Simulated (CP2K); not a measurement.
# PBE0/aug-cc-pVTZ run of [NH2]− (SMILES [NH2-])

What is the energy change on altering one bond length of [NH2]− at PBE0/aug-cc-pVTZ? 

The results are computed with CP2K 2026.2.

## Step 1: The structure to begin with

[NH2]− has 3 atoms, charge -1, and is taken as a singlet. SMILES: `[NH2-]`. Geometry: relaxed at PBE0-D4/def2-TZVPD.

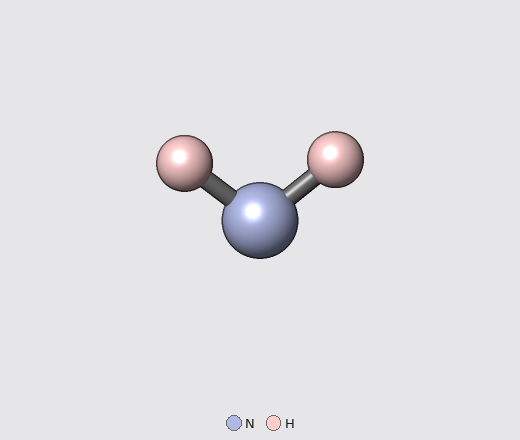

The structure, seen from a chosen angle (nitrogen light blue, hydrogen pink).

## Step 2: The energy at PBE0/aug-cc-pVTZ

mol.inp reads:

```
&GLOBAL
  PROJECT_NAME mol
  RUN_TYPE ENERGY
  PRINT_LEVEL MEDIUM
&END
&FORCE_EVAL
  METHOD Quickstep
  &DFT
    BASIS_SET_FILE_NAME ./aug_cc_pvtz.basis
    POTENTIAL_FILE_NAME POTENTIAL
    CHARGE -1
    MULTIPLICITY 1
    &QS
      METHOD GAPW
      EPS_DEFAULT 1.0E-10
    &END
    &MGRID
      CUTOFF 280
      REL_CUTOFF 50
      NGRIDS 4
    &END
    &POISSON
      PERIODIC NONE
      POISSON_SOLVER WAVELET
    &END
    &SCF
      SCF_GUESS ATOMIC
      EPS_SCF 1.0E-07
      MAX_SCF 150
      ADDED_MOS 5
      &DIAGONALIZATION
        ALGORITHM STANDARD
      &END
      &MIXING
        METHOD DIRECT_P_MIXING
        ALPHA 0.4
      &END
    &END
    &XC
      &XC_FUNCTIONAL
        &HYB_GGA_XC_PBEH
        &END
      &END
      &HF
        FRACTION 0.25
        &SCREENING
          EPS_SCHWARZ 1.0E-10
          SCREEN_ON_INITIAL_P F
        &END
        &INTERACTION_POTENTIAL
          POTENTIAL_TYPE COULOMB
        &END
        &MEMORY
          MAX_MEMORY 1050
        &END
      &END
    &END
    &PRINT
      &MOMENTS
        PERIODIC F
        REFERENCE COM
        MAX_MOMENT 1
      &END
      &MO ON
        ENERGIES T
        OCCUPATION_NUMBERS T
        NDIGITS 6
        &EACH
          QS_SCF 0
        &END
        ADD_LAST NUMERIC
      &END
      &LOWDIN ON
      &END
      &HIRSHFELD OFF
      &END
      &MO_MOLDEN ON
        NDIGITS 8
      &END
    &END
  &END
  &SUBSYS
    &CELL
      ABC [angstrom] 13 13 13
      PERIODIC NONE
    &END
    &COORD
      N      6.904950     6.195500     6.746700
      H      6.688250     7.199700     6.734000
      H      6.095050     5.800300     6.253300
    &END
    &KIND N
      BASIS_SET aug-cc-pVTZ
      POTENTIAL ALL
      LEBEDEV_GRID 194
      RADIAL_GRID 100
    &END
    &KIND H
      BASIS_SET aug-cc-pVTZ
      POTENTIAL ALL
      LEBEDEV_GRID 194
      RADIAL_GRID 100
    &END
  &END
&END
```

On the command line:

```
$ OMP_NUM_THREADS=1 cp2k.psmp -i mol.inp > mol.out 2>&1
```

Standard output:

```text
CP2K| version string:                                       CP2K version 2026.2
[...]
 GLOBAL| Method name                                                        CP2K
[...]
 GLOBAL| Run type                                                         ENERGY
[...]
 DFT| Spin restricted Kohn-Sham (RKS) calculation                            RKS
 DFT| Multiplicity                                                             1
[...]
 DFT| Charge                                                                  -1
[...]
 FUNCTIONAL| HYB_GGA_XC_PBEH:
[...]
 QS| Method:                                                                GAPW
[...]
 QS| Density cutoff [a.u.]:                                                140.0
[...]
 QS| Relative density cutoff [a.u.]:                                        25.0
[...]
                             - Atoms:                                          3
[...]
                             - Spherical basis functions:                     92
[...]
 Number of electrons:                                                         10
[...]
     1 P_Mix/Diag. 0.40E+00    7.6    28.12528209       -59.1127740212 -5.91E+01
[...]
    21 DIIS/Diag.  0.65E-08    3.3     0.00000002       -55.8563197050  2.84E-14
  *** SCF run converged in    21 steps ***
[...]
  Overlap energy of the core charge distribution:               0.00000024186392
  Self energy of the core charge distribution:                -50.62052466092338
  Core Hamiltonian energy:                                     -6.36740735283885
  Hartree energy:                                              17.39168570274414
  Exchange-correlation energy:                                 -2.58842418260144
  Hartree-Fock Exchange energy:                                -1.84972801231167
[...]
                     Mulliken Population Analysis
 #  Atom  Element  Kind  Atomic population                           Net charge
       1     N        1          8.202390                             -1.202390
       2     H        2          0.898819                              0.101181
       3     H        2          0.898791                              0.101209
 # Total charge                             10.000000                 -1.000000
[...]
  Dipole moment [Debye]
    X= -0.1085288E+01 Y=  0.6438575E+00 Z= -0.5350607E+00  Total=      1.3706537
 ENERGY| Total FORCE_EVAL ( QS ) energy [hartree]            -55.856319705036221
[...]
```

Run time: 77 s. Hardware: 1 thread of Arm Neoverse V1, shared host; peak memory 1 GiB.

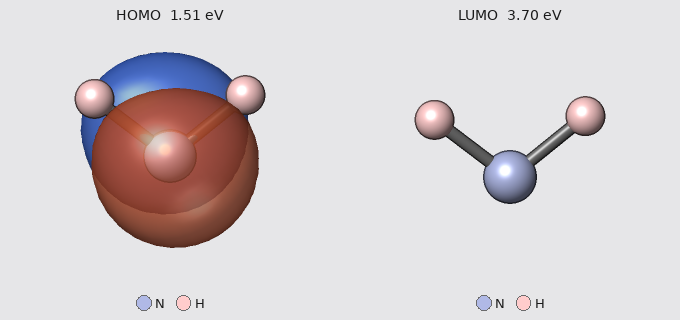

Frontier orbitals of this run, surfaces at ±0.2 Å^-3/2.

## Step 3: The distorted shape at the same level

gas.inp reads:

```
&GLOBAL
 PROJECT gas
 RUN_TYPE ENERGY
 PRINT_LEVEL MEDIUM
&END GLOBAL

&FORCE_EVAL
 METHOD QS
 &DFT
  BASIS_SET_FILE_NAME ./aug_cc_pvtz.basis
  POTENTIAL_FILE_NAME POTENTIAL
  CHARGE -1
  &QS
   METHOD GAPW
   EPS_DEFAULT 1.0E-10
  &END QS
  &MGRID
   CUTOFF 280
   REL_CUTOFF 50
   NGRIDS 4
  &END MGRID
  &POISSON
   PERIODIC NONE
   POISSON_SOLVER WAVELET
  &END POISSON
  &SCF
   SCF_GUESS ATOMIC
   EPS_SCF 1.0E-07
   MAX_SCF 100
   ADDED_MOS 5
   &DIAGONALIZATION
    ALGORITHM STANDARD
   &END DIAGONALIZATION
   &MIXING
    METHOD DIRECT_P_MIXING
    ALPHA 0.4
   &END MIXING
  &END SCF
  &XC
   &XC_FUNCTIONAL
    &HYB_GGA_XC_PBEH
    &END HYB_GGA_XC_PBEH
   &END XC_FUNCTIONAL
   &HF
    FRACTION 0.25
    &SCREENING
     EPS_SCHWARZ 1.0E-10
    &END SCREENING
    &MEMORY
     MAX_MEMORY 1050
    &END MEMORY
   &END HF
  &END XC
  &PRINT
   &MOMENTS
    PERIODIC F
    REFERENCE COM
    MAX_MOMENT 1
   &END MOMENTS
   &MO ON
    ENERGIES T
    OCCUPATION_NUMBERS T
    NDIGITS 6
    &EACH
     QS_SCF 0
    &END EACH
    ADD_LAST NUMERIC
   &END MO
   &LOWDIN ON
   &END LOWDIN
   &HIRSHFELD OFF
   &END HIRSHFELD
  &END PRINT
 &END DFT
 &SUBSYS
  &CELL
   ABC 13.2 13.2 13.2
   PERIODIC NONE
  &END CELL
  &COORD
   N      0.374704    -0.353627     0.170605
   H      0.125500     0.801200     0.156000
   H     -0.435196    -0.748827    -0.322795
  &END COORD
  &TOPOLOGY
   &CENTER_COORDINATES
   &END CENTER_COORDINATES
  &END TOPOLOGY
  &KIND N
   BASIS_SET aug-cc-pVTZ
   POTENTIAL ALL
   LEBEDEV_GRID 194
   RADIAL_GRID 100
  &END KIND
  &KIND H
   BASIS_SET aug-cc-pVTZ
   POTENTIAL ALL
   LEBEDEV_GRID 194
   RADIAL_GRID 100
  &END KIND
 &END SUBSYS
&END FORCE_EVAL
```

On the command line:

```
$ OMP_NUM_THREADS=1 cp2k.psmp -i gas.inp > gas.out 2>&1
```

Standard output:

```text
CP2K| version string:                                       CP2K version 2026.2
[...]
 GLOBAL| Method name                                                        CP2K
[...]
 GLOBAL| Run type                                                         ENERGY
[...]
 DFT| Spin restricted Kohn-Sham (RKS) calculation                            RKS
 DFT| Multiplicity                                                             1
[...]
 DFT| Charge                                                                  -1
[...]
 FUNCTIONAL| HYB_GGA_XC_PBEH:
[...]
 QS| Method:                                                                GAPW
[...]
 QS| Density cutoff [a.u.]:                                                140.0
[...]
 QS| Relative density cutoff [a.u.]:                                        25.0
[...]
                             - Atoms:                                          3
[...]
                             - Spherical basis functions:                     92
[...]
 Number of electrons:                                                         10
[...]
     1 P_Mix/Diag. 0.40E+00    7.5    26.77253446       -59.0222773304 -5.90E+01
[...]
    20 DIIS/Diag.  0.50E-07    3.2     0.00000007       -55.8437431856 -3.69E-13
  *** SCF run converged in    20 steps ***
[...]
  Overlap energy of the core charge distribution:               0.00000012158173
  Self energy of the core charge distribution:                -50.62052466092338
  Core Hamiltonian energy:                                     -6.52994586987448
  Hartree energy:                                              17.55081213799677
  Exchange-correlation energy:                                 -2.55397855726304
  Hartree-Fock Exchange energy:                                -1.83431265249723
[...]
                     Mulliken Population Analysis
 #  Atom  Element  Kind  Atomic population                           Net charge
       1     N        1          8.187970                             -1.187970
       2     H        2          0.913138                              0.086862
       3     H        2          0.898892                              0.101108
 # Total charge                             10.000000                 -1.000000
[...]
  Dipole moment [Debye]
    X= -0.9580361E+00 Y=  0.3107513E+00 Z= -0.5000350E+00  Total=      1.1244708
 ENERGY| Total FORCE_EVAL ( QS ) energy [hartree]            -55.843743185611785
[...]
```

Wall time 73 s (1 thread of Arm Neoverse V1, shared host); peak memory 1 GiB.

## Step 4: Summary of results

At PBE0/aug-cc-pVTZ:

| quantity | value |
| --- | --- |
| first shape: total energy | -55.85632 Eh |
| first shape: HOMO energy | 1.51 eV |
| first shape: LUMO energy | 3.70 eV |
| first shape: HOMO–LUMO gap (to an unbound level, set by the basis) | 2.18 eV |
| distorted shape: total energy | -55.84374 Eh |
| distorted shape: HOMO energy | 1.45 eV |
| distorted shape: LUMO energy | 3.68 eV |
| distorted shape: HOMO–LUMO gap (to an unbound level, set by the basis) | 2.23 eV |
| energy change with the N1–H2 bond stretched from 1.027 to 1.181 Å | 0.342 eV |

With the N1–H2 bond stretched from 1.027 to 1.181 Å the energy rises by 0.34 eV (7.9 kcal/mol). The HOMO (first shape) lies at positive energy, 1.51 eV; only total energies tell whether the electron is bound. The HOMO (distorted shape) lies at positive energy, 1.45 eV; only total energies tell whether the electron is bound.
